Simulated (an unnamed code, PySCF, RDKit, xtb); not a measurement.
**CH3LiS: a search for the lowest isomer**

Task: start from the formula CH3LiS, draw up candidate structures, narrow them down in stages, and characterise the one that lies lowest at 400 K.

Plan: many cheap relaxations first (GFN2-xTB), then density-functional screening, relaxation at PBE0-D3(BJ)/def2-SVP, vibrations and a final energy. The numbers are computed, not measured.

7 further runs of the same task are left out: 7 set aside as unsound or not needed.

## 1. Candidates

All bonding patterns within simple valence rules are listed by program: one Lewis structure each, at most two rings and one unusual centre or charged pair. O–O, O–halogen and N–halogen bonds and N–N–N chains are not drawn. That gives 6 candidates.

```
label             SMILES     spin
 c143  [Li-]1[CH2][SH+]1  singlet
 c306           [Li][S]C  singlet
 c404    [CH2+][Li-][SH]  singlet
 c720         [Li][CH2]S  singlet
 c749         [Li][SH]=C  singlet
 c969       [LiH-][S+]=C  singlet
```

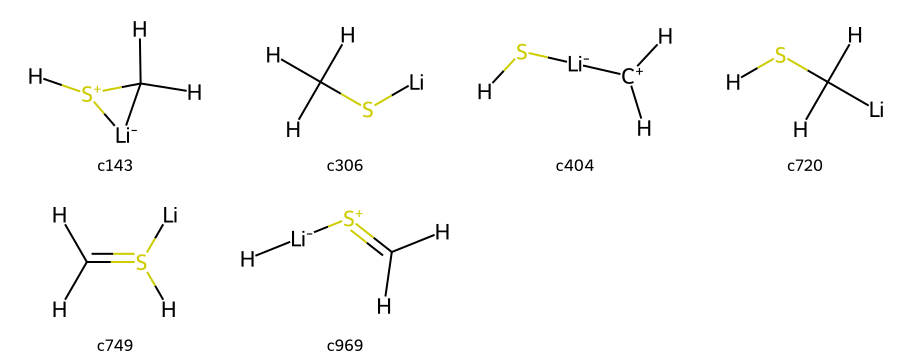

Structural formulas of the candidates.

Candidates are built by distance geometry, with a force field where one applies, in up to four conformers (letters a to d). 10 starts with atoms placed at random are added, to find patterns that the rules miss.

## 2. Search with GFN2-xTB

All 16 starts are relaxed the same way. One of them, c097 (atoms placed at random), in full:

Input file start.xyz:

```xyz
6
c097
C      1.675560    -0.808120     0.109110
Li     0.049720    -0.360010     1.203100
S      0.662300    -0.081430    -1.348750
H      1.137330     0.866800     0.215170
H     -0.256900     0.945020     0.772840
H     -0.934320    -1.534960     0.046550
```

Launch:

```sh
$ xtb start.xyz --gfn 2 --opt
```

Standard output, cut to the lines that bear on the results:

```text
* xtb version 6.7.1
[...]
          :  # basis functions                  21          :
[...]
          :  # electrons                        14          :
[...]
          :  Hamiltonian                  GFN2-xTB          :
[...]
          :  net charge                          0          :
          :  unpaired electrons                  0          :
[...]
   *** convergence criteria satisfied after 31 iterations ***
[...]
   *** GEOMETRY OPTIMIZATION CONVERGED AFTER 36 ITERATIONS ***
[...]
   *** convergence criteria satisfied after 3 iterations ***
[...]
         ::                     SUMMARY                     ::
         :::::::::::::::::::::::::::::::::::::::::::::::::::::
         :: total energy              -7.073774175335 Eh    ::
         :: gradient norm              0.000836661196 Eh/a0 ::
         :: HOMO-LUMO gap              1.083396178522 eV    ::
         ::.................................................::
         :: SCC energy                -7.167287353120 Eh    ::
         :: -> isotropic ES            0.006663284839 Eh    ::
         :: -> anisotropic ES          0.010219636963 Eh    ::
         :: -> anisotropic XC          0.000663443025 Eh    ::
         :: -> dispersion             -0.002765065085 Eh    ::
         :: repulsion energy           0.093513177785 Eh    ::
         :: add. restraining           0.000000000000 Eh    ::
         :: total charge              -0.000000000816 e     ::
         :::::::::::::::::::::::::::::::::::::::::::::::::::::
[...]
         7        2.0000           -0.3692321             -10.0473 (HOMO)
         8                         -0.3294181              -8.9639 (LUMO)
[...]
     #   Z          covCN         q      C6AA      α(0)
     1   6 C        1.732    -0.118    34.646     9.524
     2   3 Li       2.281     0.296    38.732    18.823
     3  16 S        1.676     0.084   137.610    19.747
     4   1 H        0.710     0.053     2.424     2.470
     5   1 H        0.695     0.022     2.903     2.711
     6   1 H        0.812    -0.336    30.394     8.656
[...]
     #   Z sym  total        # sym  WBO       # sym  WBO       # sym  WBO
 ---------------------------------------------------------------------------
     1   6 C    2.961 --     3 S    2.773     2 Li   0.153
     2   3 Li   1.019 --     6 H    0.804     1 C    0.153
     3  16 S    2.706 --     1 C    2.773
     4   1 H    0.997 --     5 H    0.907
     5   1 H    1.000 --     4 H    0.907
     6   1 H    0.887 --     2 Li   0.804
 ---------------------------------------------------------------------------
[...]
molecular dipole:
                 x           y           z       tot (Debye)
 q only:        0.322       0.522      -0.817
   full:        0.939       0.508      -2.542       7.008
molecular quadrupole (traceless):
[...]
          | TOTAL ENERGY               -7.073774175335 Eh   |
          | GRADIENT NORM               0.000836661196 Eh/α |
          | HOMO-LUMO GAP               1.083396178522 eV   |
           -------------------------------------------------
[...]
```

## 3. The minima found

16 of the 16 relaxations converged; 7 ended on a minimum already found. 9 distinct structures remain:

```
label             start            SMILES after     spin  energy (kcal/mol)           note
c306a  drawn and random                [Li][S]C  singlet                0.0               
c969a  drawn and random     [H]1[LiH][S][CH]1 ‡  singlet               17.8  bonds changed
 c079            random       [Li]1[CH2][SH]1 ‡  singlet               34.4               
c749a  drawn and random       [Li]1[CH2][SH]1 ‡  singlet               35.2  bonds changed
 c350            random     [H]1[LiH][CH][S]1 ‡  singlet               55.0               
 c129            random     [H]1[LiH][CH][S]1 ‡  singlet               55.3               
 c737            random       [LiH]1[CH][SH]1 ‡  singlet               58.9               
 c097            random  [H][H].[LiH]1[C][S]1 ‡  singlet               71.3     fell apart
c404a             drawn         [CH2][Li][SH] ‡  singlet               81.2
```

‡ marks the bonded skeleton alone, with all bonds drawn single: no Lewis structure was assigned that passes a check against the bond lengths.

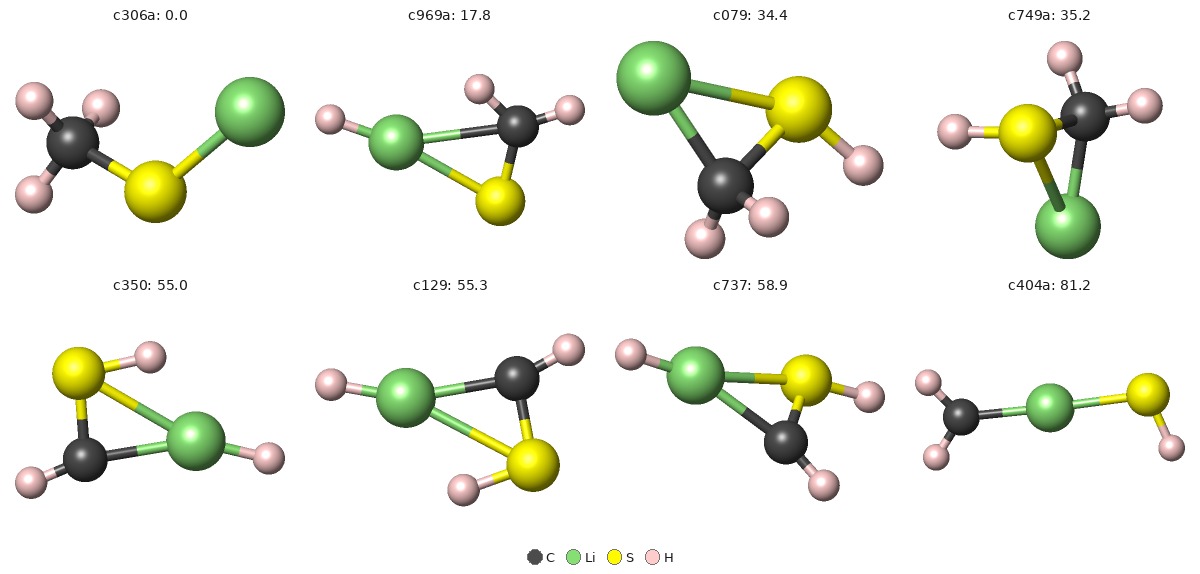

The 8 lowest minima that did not fall apart, with their GFN2-xTB energies in kcal/mol.

## 4. Second filter: single points

A choice of the minima (the low ones first, few conformers of a pattern, up to a cap) and the lowest that fell apart get a single point at r2SCAN-D4/def2-SVP on the tight-binding geometry, and one at HF/STO-3G for comparison. The lowest singlets are also tried as triplets at the same geometry (label ending in t). The first, c306a:

Input file input.yaml:

```yaml
crystal:
  periodic: [false, false, false]
  atoms:
    - {symbol: C, position_ang: [-1.383941, 0.426119, -0.277275]}
    - {symbol: Li, position_ang: [-4.478364, 0.376904, 1.159094]}
    - {symbol: S, position_ang: [-2.944674, -0.492292, -0.054308]}
    - {symbol: H, position_ang: [-0.741082, -0.209614, -0.880797]}
    - {symbol: H, position_ang: [-1.573455, 1.360174, -0.798783]}
    - {symbol: H, position_ang: [-0.918647, 0.612113, 0.686552]}
basis:
  gaussian:
    orbitals: def2-SVP
hamiltonian:
  xc: r2scan
  dispersion: d4
scf:
  lower_state_search: off
```

Launch:

```sh
$ dft run input.yaml --threads 1 --pin off --max-ram 2610MiB --events-out events.jsonl --progress --plain --runs-dir runs
```

Standard output, cut to the lines that bear on the results:

```text
Warning: RAYON_NUM_THREADS=1 ignored (pool sized by the plan → 1); use --threads N
Functional definition: r2SCAN
  name "r2SCAN"
[...]
673 factors; their error is unknown
[...]
mean field -12120.63002777 eV, -445.4249378626 hartree, gradient 2.8e-6 eV, S^2 0.000000; 0 other end points of the search recorded, 0 dependent functions left out
reference -12120.63007446 eV, -445.4249395783 hartree; 14, 14 occupied and 42, 42 virtual orbitals, 673 factors
Total energy: -12120.64906485 eV, -445.4256374621 hartree
Checks for a lower state left out: stability, starts, cluster_reference, orbital_swaps, neighbouring_geometries, increment
```

It took 3.3 s on 1 thread of AMD EPYC (Zen 3), shared host.

Relative energies in kcal/mol, each column from its lowest structure that stays in one piece:

```
 label                  SMILES     spin  GFN2-xTB  HF/STO-3G  r2SCAN-D4/def2-SVP
 c306a                [Li][S]C  singlet       0.0        0.0                 0.0
 c749a       [Li]1[CH2][SH]1 ‡  singlet      35.2       46.2                32.6
  c079       [Li]1[CH2][SH]1 ‡  singlet      34.4       55.0                34.7
 c969a     [H]1[LiH][S][CH]1 ‡  singlet      17.8       57.8                68.1
c306at                [Li][S]C  triplet         –          –                69.0
c749at       [Li]1[CH2][SH]1 ‡  triplet         –          –                92.1
  c097  [H][H].[LiH]1[C][S]1 ‡  singlet      71.3      123.2               128.0
```

‡ marks the bonded skeleton alone, with all bonds drawn single: no Lewis structure was assigned that passes a check against the bond lengths.

## 5. Third filter: density-functional geometries

3 candidates are relaxed at PBE0-D3(BJ)/def2-SVP (chosen among the lowest in one piece). The first, c306a:

input.yaml: that of step 4 with these lines changed.

```diff
@@ -10,8 +10,5 @@
 basis:
-  gaussian:
-    orbitals: def2-SVP
-hamiltonian:
-  xc: r2scan
-  dispersion: d4
-scf:
-  lower_state_search: off
+  gaussian: {orbitals: def2-SVP}
+hamiltonian: {xc: pbe0, dispersion: d3bj}
+scf: {lower_state_search: "off"}
+relax: {f_tol: 0.003}
```

Launch:

```sh
$ dft run input.yaml --threads 1 --pin off --max-ram 2610MiB --events-out events.jsonl --progress --plain --runs-dir runs
```

Standard output, cut to the lines that bear on the results:

```text
Warning: RAYON_NUM_THREADS=1 ignored (pool sized by the plan → 1); use --threads N
[...]
Functional definition: PBE0
  name "PBE0"
[...]
640 factors; integrals over basis functions are off by at most 3.2e-4 eV
[...]
mean field -12116.55511667 eV, -445.2751876417 hartree, gradient 8.1e-6 eV, S^2 0.000000; 0 other end points of the search recorded, 0 dependent functions left out
[...]
reference -12116.55519180 eV, -445.2751904025 hartree; 14, 14 occupied and 42, 42 virtual orbitals, 640 factors
relax step   1: F+E_penalty+E_count = -12116.64243179 eV  Δ(F+E_penalty+E_count) = +0.000e0 eV  max|allowed force component| = 7.627e-1 eV/Å  Δτ_max = 0.0000 Å  (12 SCF iters, accepted)
[...]
relax step   4: F+E_penalty+E_count = -12116.68232460 eV  Δ(F+E_penalty+E_count) = -1.386e-4 eV  max|allowed force component| = 6.984e-3 eV/Å  Δτ_max = 0.0078 Å  (14 SCF iters, accepted)
[...]
relax step   5: F+E_penalty+E_count = -12116.68233357 eV  Δ(F+E_penalty+E_count) = -8.968e-6 eV  max|allowed force component| = 9.010e-4 eV/Å  Δτ_max = 0.0010 Å  (12 SCF iters, accepted)
Total energy: -12116.68240944 eV, -445.2798655645 hartree
Atom 0 at    -1.440157     0.401148    -0.264332 Å, force    -0.000740     0.000752     0.000901 eV/Å
Atom 1 at    -4.337202     0.460894     1.138490 Å, force     0.000618    -0.000650    -0.000576 eV/Å
Atom 2 at    -2.961375    -0.598345    -0.105494 Å, force    -0.000175     0.000575     0.000252 eV/Å
Atom 3 at    -0.711323    -0.160403    -0.867866 Å, force    -0.000334    -0.000314     0.000026 eV/Å
Atom 4 at    -1.621270     1.359914    -0.775322 Å, force     0.000398    -0.000340    -0.000069 eV/Å
Atom 5 at    -0.968837     0.610196     0.709006 Å, force     0.000232    -0.000022    -0.000535 eV/Å
Dipole moment:    -0.762556     0.756221     0.785210 e Å
Checks for a lower state left out: stability, starts, cluster_reference, orbital_swaps, neighbouring_geometries, increment
```

Run time: 14 s. Hardware: 1 thread of AMD EPYC (Zen 3), shared host.

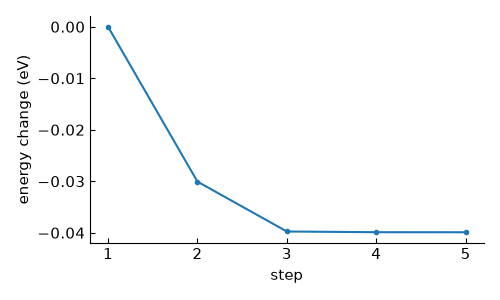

Energy along the run, all evaluated steps.

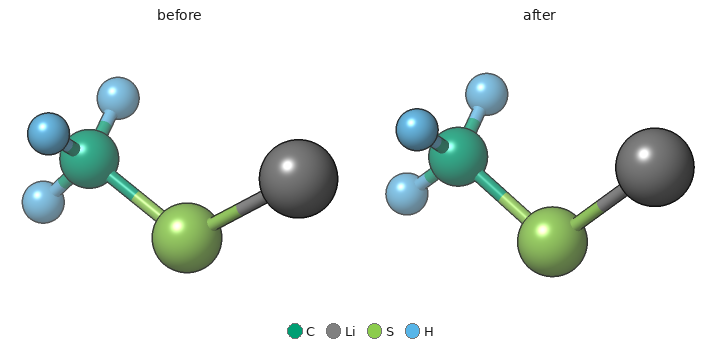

Before and after, at one scale.

After the run. Bond lengths: C1–S3 1.827 Å, Li2–S3 2.136 Å, C1–H4 1.100 Å, C1–H5 1.101 Å, C1–H6 1.101 Å. Angles: C1–S3–Li2 108.4°, S3–C1–H4 108.7°, S3–C1–H5 112.3°, S3–C1–H6 112.5°, H4–C1–H5 107.4°, H4–C1–H6 107.3°, H5–C1–H6 108.4°.

## 6. Ranking at PBE0-D3(BJ)/def2-SVP

```
label     spin  r2SCAN-D4/def2-SVP (kcal/mol)  PBE0-D3(BJ)/def2-SVP, relaxed (kcal/mol)  time
c306a  singlet                            0.0                                       0.0  14 s
c749a  singlet                           32.6                                      31.0  28 s
 c079  singlet                           34.7                                      31.5  54 s
```

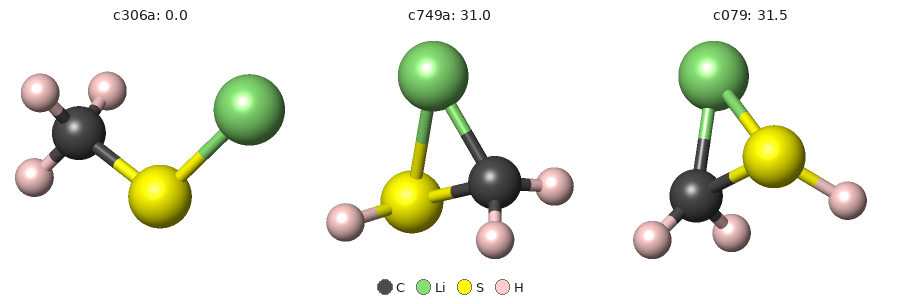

The relaxed structures, with energies at PBE0-D3(BJ)/def2-SVP in kcal/mol.

## 7. Harmonic analysis of the finalists

The lowest few in one piece go on as finalists. Harmonic vibrations at PBE0-D3(BJ)/def2-SVP test each finalist and give the zero-point energy and the thermal terms. The first, c306a:

Input file input.yaml:

```yaml
crystal:
  periodic: [false, false, false]
  atoms:
    - symbol: C
      position_ang: [-1.440157, 0.401148, -0.264332]
    - symbol: Li
      position_ang: [-4.337202, 0.460894, 1.138490]
    - symbol: S
      position_ang: [-2.961375, -0.598345, -0.105494]
    - symbol: H
      position_ang: [-0.711323, -0.160403, -0.867866]
    - symbol: H
      position_ang: [-1.621270, 1.359914, -0.775322]
    - symbol: H
      position_ang: [-0.968837, 0.610196, 0.709006]
basis:
  gaussian:
    orbitals: def2-SVP
magnetization:
  spin_polarized: false
  initial_magnetization: 0
hamiltonian:
  xc: {name: PBE0}
  dispersion: d3bj
scf:
  lower_state_search: off
phonons: {}
```

Launch:

```sh
$ dft run input.yaml --threads 1 --pin off --max-ram 2610MiB --events-out events.jsonl --progress --plain --runs-dir runs
```

Standard output, cut to the lines that bear on the results:

```text
Warning: RAYON_NUM_THREADS=1 ignored (pool sized by the plan → 1); use --threads N
Functional definition: PBE0
  name "PBE0"
[...]
640 factors; integrals over basis functions are off by at most 3.1e-4 eV
[...]
mean field -12116.59365660 eV, -445.2766039578 hartree, gradient 5.3e-6 eV, S^2 0.000000; 0 other end points of the search recorded, 0 dependent functions left out
[...]
reference -12116.59373245 eV, -445.2766067453 hartree; 14, 14 occupied and 42, 42 virtual orbitals, 640 factors
[...]
640 factors; integrals over basis functions are off by at most 3.1e-4 eV
[...]
mean field -12116.59353548 eV, -445.2765995070 hartree, gradient 1.6e-6 eV, S^2 0.000000; 0 other end points of the search recorded, 0 dependent functions left out
[...]
reference -12116.59361132 eV, -445.2766022940 hartree; 14, 14 occupied and 42, 42 virtual orbitals, 640 factors
[...]
640 factors; integrals over basis functions are off by at most 3.1e-4 eV
[...]
WARN: phonons: modes at or below zero, which the zero-point energy, F, S and C_V leave out: 1, the lowest at -15.11 cm⁻¹. A minimum has none, and a first-order saddle one
Total energy: -12116.68241916 eV, -445.2798659220 hartree
Atom 0 at    -1.440157     0.401148    -0.264332 Å, force    -0.000726     0.000818     0.000940 eV/Å
Atom 1 at    -4.337202     0.460894     1.138490 Å, force     0.000544    -0.000556    -0.000477 eV/Å
Atom 2 at    -2.961375    -0.598345    -0.105494 Å, force    -0.000109     0.000436     0.000132 eV/Å
Atom 3 at    -0.711323    -0.160403    -0.867866 Å, force    -0.000339    -0.000319     0.000022 eV/Å
Atom 4 at    -1.621270     1.359914    -0.775322 Å, force     0.000408    -0.000356    -0.000078 eV/Å
Atom 5 at    -0.968837     0.610196     0.709006 Å, force     0.000221    -0.000023    -0.000539 eV/Å
Dipole moment:    -0.762555     0.756221     0.785210 e Å
Vibrations: -15.11 140.99 589.92 736.35 939.85 954.27 1328.19 1453.00 1462.06 3040.09 3132.11 3145.13 cm⁻¹, zero-point energy 1.049027 eV
Checks for a lower state left out: stability, starts, cluster_reference, orbital_swaps, neighbouring_geometries, increment
```

It took 93 s on 1 thread of AMD EPYC (Zen 3), shared host.

## 8. Thermal terms of the finalists

At 400 K and 1 atm, ideal gas, rigid rotor and harmonic oscillator:

```
label             SMILES     spin  point group  lowest mode (cm⁻¹)  zero-point (kcal/mol)  G − E (kcal/mol)
c306a           [Li][S]C  singlet           C1                 15i                   24.2               1.2
c749a  [Li]1[CH2][SH]1 ‡  singlet           C1                 247                   22.0              -1.6
 c079  [Li]1[CH2][SH]1 ‡  singlet           C1                 197                   21.8              -2.0
```

Chiral structures get −RT ln 2 for their mirror image.

‡ marks the bonded skeleton alone, with all bonds drawn single: no Lewis structure was assigned that passes a check against the bond lengths.

c306a keeps an imaginary mode, a small one that points to a nearly free motion; the harmonic terms are rough for it.

## 9. Energies at the top level

Each finalist gets a single point at CCSD(T)/def2-TZVPP.

c306a, CCSD(T)/def2-TZVPP:

Input file input.yaml:

```yaml
crystal:
  periodic: [false, false, false]
  atoms:
    - {symbol: C, position_ang: [-1.440157, 0.401148, -0.264332]}
    - {symbol: Li, position_ang: [-4.337202, 0.460894, 1.138490]}
    - {symbol: S, position_ang: [-2.961375, -0.598345, -0.105494]}
    - {symbol: H, position_ang: [-0.711323, -0.160403, -0.867866]}
    - {symbol: H, position_ang: [-1.621270, 1.359914, -0.775322]}
    - {symbol: H, position_ang: [-0.968837, 0.610196, 0.709006]}
basis:
  gaussian:
    orbitals: def2-TZVPP
correlation:
  method: ccsd_t
  frozen_orbitals: {H: 0, S: 5, Li: 0, C: 1}
```

Launch:

```sh
$ dft run input.yaml --threads 1 --pin off --max-ram 2610MiB --events-out events.jsonl --progress --plain --runs-dir runs
```

Standard output, cut to the lines that bear on the results:

```text
Warning: RAYON_NUM_THREADS=1 ignored (pool sized by the plan → 1); use --threads N
Functional definition: HF
  name "HF"
[...]
801 factors; integrals over basis functions are off by at most 1.1e-3 eV
[...]
mean field -12099.44059709 eV, -444.6462406478 hartree, gradient 7.8e-7 eV, S^2 0.000000; 0 other end points of the search recorded, 0 dependent functions left out
6 core orbitals not correlated: weight in the atoms' cores, before any rotation towards them, 1.000 or more for the frozen orbitals, at most 0.000 for the correlated occupied ones
reference -12099.44059709 eV, -444.6462406478 hartree; 8, 8 occupied and 120, 120 virtual orbitals, 801 factors
second order -10.83905040 eV of doubles, -0.00000000 eV of singles
cycle   1  -11.43879263 eV  change   -6.0e-1 eV  update   6.5e-2
[...]
cycle  10  -11.75056791 eV  change    5.7e-6 eV  update   9.7e-6
perturbative correction -0.46264506 eV, -0.0170018924 hartree
Total energy: -12111.65381007 eV, -445.0950679461 hartree
```

Wall time 27 s (1 thread of AMD EPYC (Zen 3), shared host); peak memory 0.69 GiB.

## 10. c749a at CCSD(T)/def2-TZVPP

Input file input.yaml:

```yaml
crystal:
  periodic: [false, false, false]
  atoms:
    - {symbol: C, position_ang: [-1.723307, 0.637944, 0.531639]}
    - {symbol: Li, position_ang: [-3.592416, 0.206622, 0.740807]}
    - {symbol: S, position_ang: [-2.357538, 0.440019, -1.234531]}
    - {symbol: H, position_ang: [-2.258920, -0.906330, -1.328465]}
    - {symbol: H, position_ang: [-0.756567, 0.109988, 0.580363]}
    - {symbol: H, position_ang: [-1.469182, 1.715438, 0.548483]}
basis:
  gaussian:
    orbitals: def2-TZVPP
correlation:
  method: ccsd_t
  frozen_orbitals: {H: 0, S: 5, Li: 0, C: 1}
total_charge: 0
```

Launch:

```sh
$ dft run input.yaml --threads 1 --pin off --max-ram 2610MiB --events-out events.jsonl --progress --plain --runs-dir runs
```

Standard output, cut to the lines that bear on the results:

```text
Warning: RAYON_NUM_THREADS=1 ignored (pool sized by the plan → 1); use --threads N
Functional definition: HF
  name "HF"
[...]
804 factors; integrals over basis functions are off by at most 1.3e-3 eV
[...]
mean field -12097.93582780 eV, -444.5909413961 hartree, gradient 9.0e-7 eV, S^2 0.000000; 0 other end points of the search recorded, 0 dependent functions left out
6 core orbitals not correlated: weight in the atoms' cores, before any rotation towards them, 1.000 or more for the frozen orbitals, at most 0.000 for the correlated occupied ones
reference -12097.93582780 eV, -444.5909413961 hartree; 8, 8 occupied and 120, 120 virtual orbitals, 804 factors
second order -10.99093859 eV of doubles, -0.00000000 eV of singles
cycle   1  -11.57710176 eV  change   -5.9e-1 eV  update   6.9e-2
[...]
cycle  10  -11.90938718 eV  change    9.0e-6 eV  update   1.3e-5
perturbative correction -0.49287183 eV, -0.0181127057 hartree
Total energy: -12110.33808680 eV, -445.0467160081 hartree
```

It took 27 s on 1 thread of AMD EPYC (Zen 3), shared host; peak memory 0.69 GiB.

[end of part 1 of 2]
